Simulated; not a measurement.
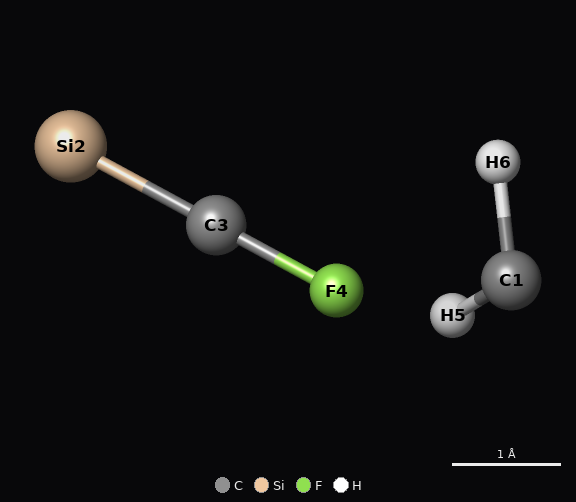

Numbered structure. State: charge −1, singlet. The geometry was computed by an optimisation with PBE0-D4/def2-TZVPD. No frequency run is at hand to confirm it as a minimum.

Give these bond angles: H5–C1–H6, Si2–C3–F4.

```json
{"angle": "H5–C1–H6", "degrees": "101.6"}
{"angle": "Si2–C3–F4", "degrees": "179.9"}
```

Timing: the PBE0-D4/def2-TZVPD run behind this (6 atoms in its input) took 31 s (wall time) on 2 threads of Arm Neoverse V2. The host was shared with other jobs. The program was a development build.
